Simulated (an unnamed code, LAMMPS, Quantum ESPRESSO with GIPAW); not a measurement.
# Si15F4O28: 17O MQMAS, from peak positions to sites

The model is an amorphous fluorine-doped silica of 47 atoms, Si15F4O28, relaxed by DFT; shifts by GIPAW (PBE, against liquid water), field gradients by PAW. The triple-quantum MAS spectrum is simulated at 18.8 T (108.6 MHz, spin 5/2), sheared, with both axes in ppm so that δ_F1 = δ_iso − (10/17) δ_QIS and the centre of gravity δ_F2 = δ_iso + δ_QIS.

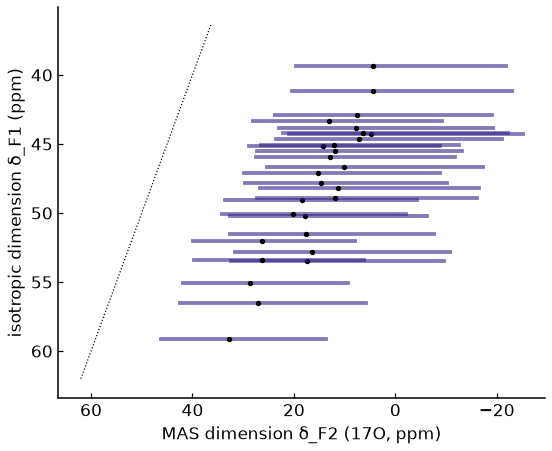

Each bar is the ridge of one atom, or of like atoms, drawn over its width; the dot is its centre of gravity, and the dotted line is δ_F1 = δ_F2.

| ridge | atoms | δ_F1 (ppm) | δ_F2 (ppm) |
| --- | --- | --- | --- |
| 1 | 1 | 59.12 | 32.83 |
| 2 | 1 | 56.54 | 27.10 |
| 3 | 1 | 55.10 | 28.76 |
| 4 | 1 | 53.48 | 17.48 |
| 5 | 1 | 53.40 | 26.25 |
| 6 | 1 | 52.80 | 16.49 |
| 7 | 1 | 52.05 | 26.39 |
| 8 | 1 | 51.51 | 17.67 |
| 9 | 1 | 50.19 | 17.90 |
| 10 | 1 | 50.04 | 20.26 |
| 11 | 1 | 49.07 | 18.48 |
| 12 | 1 | 48.93 | 11.92 |
| 13 | 1 | 48.22 | 11.36 |
| 14 | 1 | 47.81 | 14.69 |
| 15 | 1 | 47.11 | 15.18 |
| 16 | 1 | 46.64 | 10.20 |
| 17 | 1 | 45.94 | 12.96 |
| 18 | 1 | 45.49 | 11.92 |
| 19 | 1 | 45.16 | 14.36 |
| 20 | 1 | 45.10 | 12.10 |
| 21 | 1 | 44.66 | 7.08 |
| 22 | 1 | 44.29 | 4.73 |
| 23 | 1 | 44.21 | 6.39 |
| 24 | 1 | 43.81 | 7.85 |
| 25 | 1 | 43.32 | 13.13 |
| 26 | 1 | 42.92 | 7.49 |
| 27 | 1 | 41.14 | 4.48 |
| 28 | 1 | 39.38 | 4.39 |

**Question.** Find δ_iso and P_Q for each ridge.

δ_iso = (17 δ_F1 + 10 δ_F2) / 27 and δ_QIS = (17/27)(δ_F2 − δ_F1) = −6000 (P_Q/ν0)² ppm, with P_Q = |C_Q| (1 + η²/3)^½.

| ridge | δ_iso (ppm) | P_Q (MHz) | surroundings in the model | mean bond (Å) | bridge angle (°) |
| --- | --- | --- | --- | --- | --- |
| 1 | 49.4 | 5.70 | bridging Si-O-Si | 1.632 | 135 |
| 2 | 45.6 | 6.03 | bridging Si-O-Si | 1.642 | 130 |
| 3 | 45.3 | 5.71 | bridging Si-O-Si | 1.633 | 131 |
| 4 | 40.1 | 6.67 | bridging Si-O-Si | 1.624 | 159 |
| 5 | 43.3 | 5.79 | bridging Si-O-Si | 1.636 | 131 |
| 6 | 39.4 | 6.70 | bridging Si-O-Si | 1.623 | 170 |
| 7 | 42.5 | 5.63 | bridging Si-O-Si | 1.633 | 128 |
| 8 | 39.0 | 6.47 | bridging Si-O-Si | 1.626 | 151 |
| 9 | 38.2 | 6.32 | bridging Si-O-Si | 1.626 | 145 |
| 10 | 39.0 | 6.07 | bridging Si-O-Si | 1.620 | 145 |
| 11 | 37.7 | 6.15 | bridging Si-O-Si | 1.632 | 135 |
| 12 | 35.2 | 6.77 | bridging Si-O-Si | 1.619 | 165 |
| 13 | 34.6 | 6.75 | bridging Si-O-Si | 1.621 | 163 |
| 14 | 35.5 | 6.40 | bridging Si-O-Si | 1.631 | 144 |
| 15 | 35.3 | 6.28 | bridging Si-O-Si | 1.628 | 143 |
| 16 | 33.1 | 6.71 | bridging Si-O-Si | 1.624 | 158 |
| 17 | 33.7 | 6.39 | bridging Si-O-Si | 1.625 | 146 |
| 18 | 33.1 | 6.44 | bridging Si-O-Si | 1.627 | 147 |
| 19 | 33.8 | 6.17 | bridging Si-O-Si | 1.629 | 136 |
| 20 | 32.9 | 6.39 | bridging Si-O-Si | 1.619 | 150 |
| 21 | 30.7 | 6.82 | bridging Si-O-Si | 1.619 | 162 |
| 22 | 29.6 | 6.99 | bridging Si-O-Si | 1.620 | 174 |
| 23 | 30.2 | 6.84 | bridging Si-O-Si | 1.615 | 173 |
| 24 | 30.5 | 6.67 | bridging Si-O-Si | 1.619 | 158 |
| 25 | 32.1 | 6.11 | bridging Si-O-Si | 1.626 | 138 |
| 26 | 29.8 | 6.62 | bridging Si-O-Si | 1.636 | 145 |
| 27 | 27.6 | 6.73 | bridging Si-O-Si | 1.617 | 158 |
| 28 | 26.4 | 6.58 | bridging Si-O-Si | 1.615 | 153 |

The last columns come from the model and can't be read from the spectrum alone. A cell this small, quenched at 10 K/ps, samples local units but gives no reliable shares of them. In tests on four oxide crystals this set-up gave field gradients 4 to 9 % above those of a second PAW code at oxygen, and 6 % below at Al in corundum. The response used a single k-point, (¼, ¼, ¼). In tests on three oxide cells of about 25 atoms that left errors of 1 to 3.5 ppm on Si and Al, under 1 ppm on B, Li and H and 5 to 12 ppm on O (r.m.s., against a shifted 2×2×2 mesh); other nuclei were not tested. Spans missed by up to 10 ppm on Si and Al and by tens of ppm on O, so none are given for anions. The reference line of 17O has a scatter of 5.0 ppm.

Measured cost of this study's runs, whether or not they are used above (PBE, Si15O28F4, 47 atoms), on shared hosts:

| program | run | k-mesh | cutoff | hardware | wall time |
| --- | --- | --- | --- | --- | --- |
| unnamed code | SCF and fields at the nuclei | 2×2×2 | 420 eV | 4 threads of Arm Neoverse V1 | 37 s |

Each time is that of one step. Some steps read the files of earlier runs, which need not all be listed here.

[Hosts, paths, dates, database ids (printed as entryN), source tags and the programs' standing remarks are cut or masked in the printed files.]

[Where a shifted k mesh is named, it is that of the shielding runs; field gradients and relaxations by the unnamed code can have run on the unshifted mesh.]

[This study's Quantum ESPRESSO runs used a patched development version (8.0dev).]
